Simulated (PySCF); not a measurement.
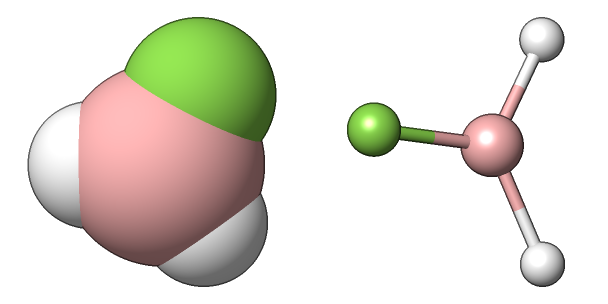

Both panels show the same species. Colours: boron pink, hydrogen white, fluorine green.

Computed geometry: PBE0-D4/def2-TZVP optimisation. No frequency run is at hand to confirm it as a minimum.

Question: Count the atoms of each element.

Answer: BFH₂, 4 atoms: 1 boron, 1 fluorine and 2 hydrogen.

Question: How many bonds of each kind are drawn?

Answer: 2 B–H, 1 B–F. Sticks follow a distance rule.

Time and hardware: a run of the PBE0-D4/def2-TZVP relaxation behind this (4 atoms in its input) took 14 s on 4 threads of Arm Neoverse V1. The host was shared with other jobs, which can slow a run.
